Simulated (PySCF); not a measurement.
**C5HBClFN2 (SMILES N#Cc1bncc(F)c1Cl): density, localisation and related maps**

Input

```
{"job": {"xc": "PBE0", "basis": "pcSseg-1", "kind": "nmr", "pop": true}, "charge": 0, "multiplicity": 1}
N      3.658589     0.027430     0.023076
C      2.520872    -0.112602    -0.003952
C      1.133697    -0.332003    -0.042318
B      0.336701    -1.554907    -0.210804
N     -0.965121    -1.744722    -0.242134
C     -1.761638    -0.695059    -0.104418
C     -1.173310     0.549452     0.064318
F     -1.964776     1.627264     0.205412
C      0.221530     0.733019     0.095778
Cl     0.834416     2.325814     0.313417
H     -2.835534    -0.821014    -0.124339
```

Launched as:

```sh
OMP_NUM_THREADS=1 python ens_run.py task.json out
```

Geometry: GFN2-xTB.

Computed with PBE0/pcSseg-1, SCF density, gas phase, non-relativistic (PySCF).

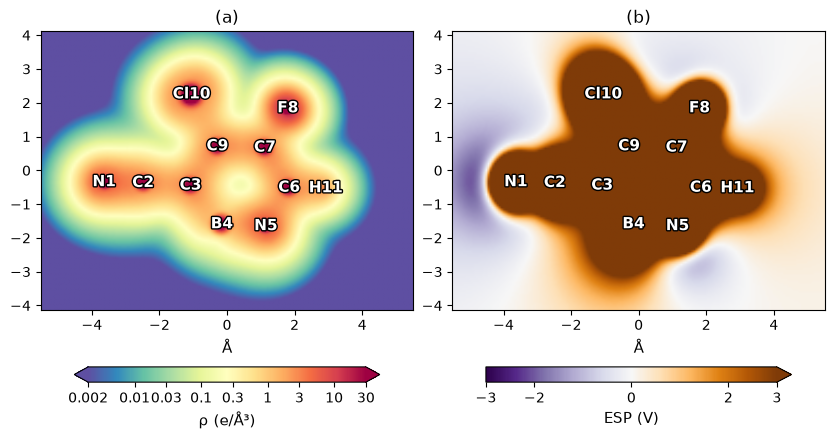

Figure 1. (a) electron density; (b) molecular electrostatic potential on the molecular plane.

Q: Describe what can be read from this map.

A: The plane passes through N, C, B, F, Cl and H nuclei.
C–N (1.15 Å): ρ is about 3.6 e/Å³ halfway.
B–N (1.32 Å): ρ is about 2.4 e/Å³ halfway.
C–F (1.34 Å): the density is about 2.3 e/Å³ at the midpoint, with its minimum of 1.8 e/Å³ about 0.5 Å from C.
C–C (1.39 Å): ρ at the midpoint is about 2.1 e/Å³.
C–B (1.47 Å): the density is about 1.5 e/Å³ at the midpoint.
In this plane, outside the dense part of the molecule, the potential is most negative (−2.0 V) near N1.

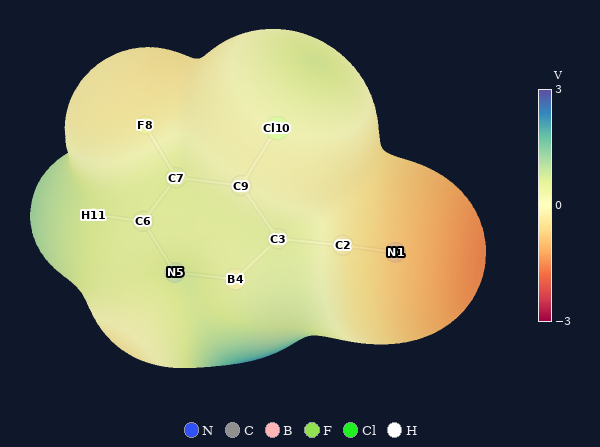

Figure 2. The electrostatic potential painted on the density surface at 0.001 e/bohr³, seen at a tilt; red is negative and blue positive.

Q: Which sites attract a positive test charge, and which a negative one?

A: A positive charge is drawn to the negative regions and a negative charge to the positive ones. The most negative region (about −1.5 V) lies over N1, the most positive (about +2.7 V) over B4. Cl10 shows a σ-hole: about +0.7 V at the tip opposite its bond, against about −0.2 V on its flanks. N1 is a likely acceptor of a hydrogen bond.

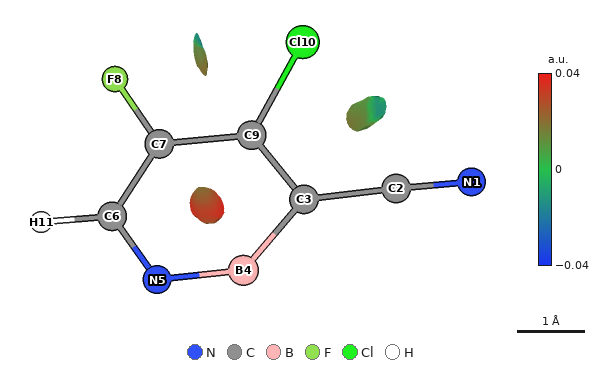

Figure 3. Non-covalent interaction (NCI) plot: the surface where the reduced density gradient is 0.5, for densities under 0.05 a.u., coloured by sign(λ₂)ρ; seen at a tilt.

Q: Identify the weak interactions.

A:
- Between F8 and C7 on one side and Cl10 and C9 on the other: a weak contact, attractive (blue-green) on one side and crowded (olive to red) on the other
- Between C2 and C3 on one side and Cl10 and C9 on the other: a weak contact, attractive (blue-green) on one side and crowded (olive to red) on the other
- Inside the ring or cage of C3, B4, N5, C6, C7 and C9: steric crowding (red)

The PBE0/pcSseg-1 NMR shielding run behind this (11 atoms in its input) took 30 s of wall time on one thread of Arm Neoverse V1, with a peak memory of 0.82 GiB. The host was shared with other jobs, which can slow a run.
